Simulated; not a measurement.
# PdRuPt3: from a guess to a relaxed structure

Aim: relax a trial structure of PdRuPt3 and see where it ends.

Computed with an electronic-structure code (DFT PBE, scalar-relativistic, plane waves, PAW, unless a step's input says otherwise).

## 1. The starting structure

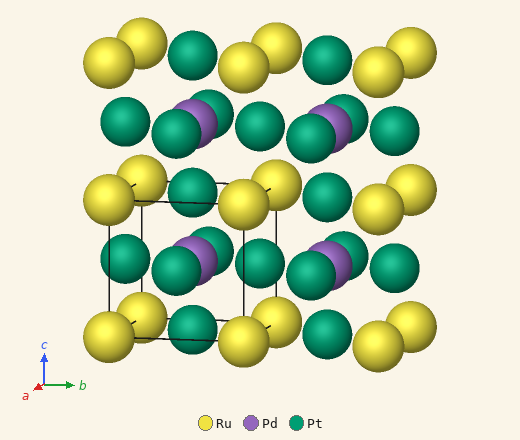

Start, viewed slightly off an axis; ruthenium yellow, palladium purple, platinum teal. 1×2×2 cells are drawn. Atoms on the faces are drawn again on the opposite ones.

As a file:

```
Ru Pd Pt
1.0
     4.20661    0.00000    0.00000
     0.00000    4.20661    0.00000
     0.00000    0.00000    4.20661
Ru Pd Pt
1 1 3
Direct
  0.00000 0.00000 0.00000
  0.50000 0.50000 0.50000
  0.00000 0.50000 0.50000
  0.50000 0.00000 0.50000
  0.50000 0.50000 0.00000
```

A structure generator made this guess: species swapped into a database cell of CsHgCl3 (Pm-3m, No. 221), with Ru on the Cs sites, Pd on the Hg sites and Pt on the Cl sites. The dimensions are guesses.

## 2. Probe: one point on a coarse mesh

File input.yaml:

```yaml
crystal:
  lattice:
    - [4.20660503, 0.0, 0.0]
    - [0.0, 4.20660503, 0.0]
    - [0.0, 0.0, 4.20660503]
  atoms:
    - { symbol: Ru, position: [0.0, 0.0, 0.0] }
    - { symbol: Pd, position: [0.5, 0.5, 0.5] }
    - { symbol: Pt, position: [0.0, 0.5, 0.5] }
    - { symbol: Pt, position: [0.5, 0.0, 0.5] }
    - { symbol: Pt, position: [0.5, 0.5, 0.0] }
basis:
  ecutwfc: 420
kpoints:
  mp_grid: { grid: [4, 4, 4] }
hamiltonian:
  xc: pbe
scf:
  occupations: { method: gaussian, width: 0.1 }
  lower_state_search: "off"
output:
  forces: true
  stress: true
  eigenvalues: true
```

Started as:

```
$ dft run input.yaml --threads 1 --pin off --max-ram 2560MiB --backend cpu --events-out ev --progress --plain --runs-dir out
```

The log of the run (excerpt; [...] marks lines left out):

```text
Warning: RAYON_NUM_THREADS=1 ignored (pool sized by the plan → 1); use --threads N
[...]
Pseudopotentials: kind: paw
Pseudopotential: Ru, paw, valence charge 16, recommended cutoff 420 eV (normal), Ru.paw
Pseudopotential: Pd, paw, valence charge 18, recommended cutoff 420 eV (normal), Pd.paw
Pseudopotential: Pt, paw, valence charge 18, recommended cutoff 420 eV (normal), Pt.paw
Functional definition: PBE
[...]
Crystal: 5 atoms, lattice volume = 74.438 Å³
Basis set: ecut = 420 eV, 1419 PW (Γ), exchange–correlation on 60×60×60 points (8 copies of the dense FFT grid, shifted against one another)
Bands: 53, of which v1, the nominal top of the filled ones, is band 44 counted from 1 (43 counted from 0)
[...]
SCF converged after 8 iterations
Free energy (F): -50403.858028 eV
[...]
E sigma→0 (E₀):  -50403.840294 eV
Entropy (-TS):   -0.035467 eV (-7.093 meV/atom)
Fermi energy:    22.637922 eV
[...]
--- Forces (eV/Å), atoms counted from 1 ---
  atom   1  Ru    -0.00000000     0.00000000    -0.00000000
  atom   2  Pd     0.00000000    -0.00000000    -0.00000000
  atom   3  Pt     0.00000000     0.00000000     0.00000000
  atom   4  Pt     0.00000000    -0.00000000     0.00000000
  atom   5  Pt     0.00000000    -0.00000000    -0.00000000
[...]
--- Stress (GPa, compression-positive) ---
      101.638816      -0.000000       0.000000
       -0.000000     101.638816       0.000000
        0.000000       0.000000     101.638816
  P = ⅓ Tr σ = 101.6388 GPa (1016.388 kbar)
--- Band table (eV; the first three rows and the last of 10) ---
[...]
```

Run time: 4.7 s. Hardware: 1 thread of Intel Xeon at 2.50GHz (Skylake/Cascade Lake), shared host; peak memory 0.38 GiB.

The probe gives pressure 101.6 GPa, largest force 0.00 eV/Å, gap on this mesh none (metal). A guess like this is first relaxed loosely on the coarse mesh.

(Continued in part 2 of 3.)
